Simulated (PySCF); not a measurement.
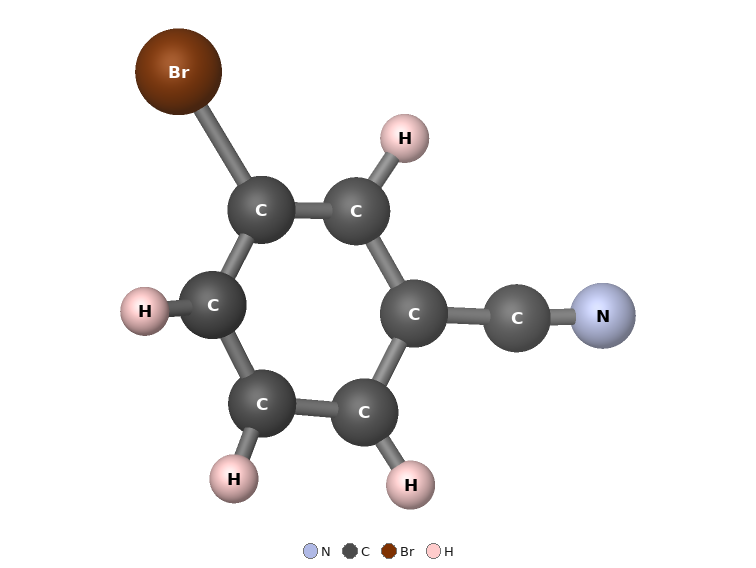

Geometry: a frame of a GFN2-xTB molecular-dynamics simulation, not a minimum. Method: PBE0/pcSseg-1, gas phase (PySCF 2.14.0).

Predict the main results.

The species is C7H4BrN (`N#Cc1cccc(Br)c1`).
- dipole moment: 3.83 D
- HOMO energy (Kohn–Sham orbital): −7.82 eV
- LUMO energy (Kohn–Sham orbital): −2.13 eV
- HOMO–LUMO gap: 5.69 eV

The PBE0/pcSseg-1 NMR shielding run behind this (13 atoms in its input) took 75 s on one thread (processor not recorded).
